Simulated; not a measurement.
# ClGeH6P: the cost of one run

Method: RKS PBE/def2-SVP.

**1. The starting structure**

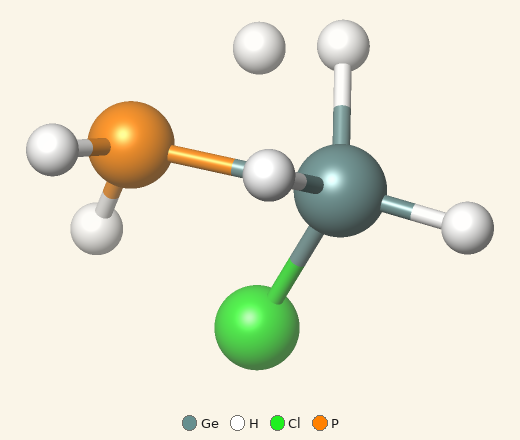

The starting structure, seen from a chosen angle (germanium teal, hydrogen white, chlorine green, phosphorus orange).

Coordinates:

```xyz
9

Ge    0.0000    0.0000    0.0000
H     0.0000    0.0000    1.9000
H     1.4616    0.0000   -0.5162
H    -0.7300    1.2648   -0.5162
Cl   -1.0456   -1.8115   -0.7393
P     0.9563   -2.2436    0.8104
H     0.0638   -3.2922    0.4636
H     2.2156   -2.4720    0.1953
H     0.3821   -0.8964    1.9571
```

**2. A restrained relaxation towards end A**

Springs on the bonds that form and break draw the guess towards this end; the thresholds are loose.

input.yaml reads:

```yaml
crystal:
  periodic: [false, false, false]
  atoms:
    - { symbol: Ge, position_ang: [0.0, 0.0, 0.0] }
    - { symbol: H, position_ang: [0.0, 0.0, 1.9] }
    - { symbol: H, position_ang: [1.4616, 0.0, -0.5162] }
    - { symbol: H, position_ang: [-0.73, 1.2648, -0.5162] }
    - { symbol: Cl, position_ang: [-1.0456, -1.8115, -0.7393] }
    - { symbol: P, position_ang: [0.9563, -2.2436, 0.8104] }
    - { symbol: H, position_ang: [0.0638, -3.2922, 0.4636] }
    - { symbol: H, position_ang: [2.2156, -2.472, 0.1953] }
    - { symbol: H, position_ang: [0.3821, -0.8964, 1.9571] }
basis:
  gaussian: { orbitals: def2-SVP }
hamiltonian:
  xc: pbe
relax:
  f_tol: 0.15
  max_steps: 25
  restrain:
    - { distance: [0, 5], at: 3.47, k: 30.0 }
    - { distance: [8, 1], at: 1.86, k: 30.0 }
    - { distance: [0, 1], at: 1.55, k: 30.0 }
    - { distance: [8, 5], at: 1.42, k: 30.0 }
```

The run is started by

```sh
> dft run input.yaml --threads 2 --pin off --max-ram 3072MiB --backend cpu --events-out ev --progress --plain --runs-dir out
```

Q: Estimate wall time and peak memory on 2 threads of Intel Xeon 6975P-C (Granite Rapids), shared host.

About 7.8 s, with a peak of 0.15 GiB.
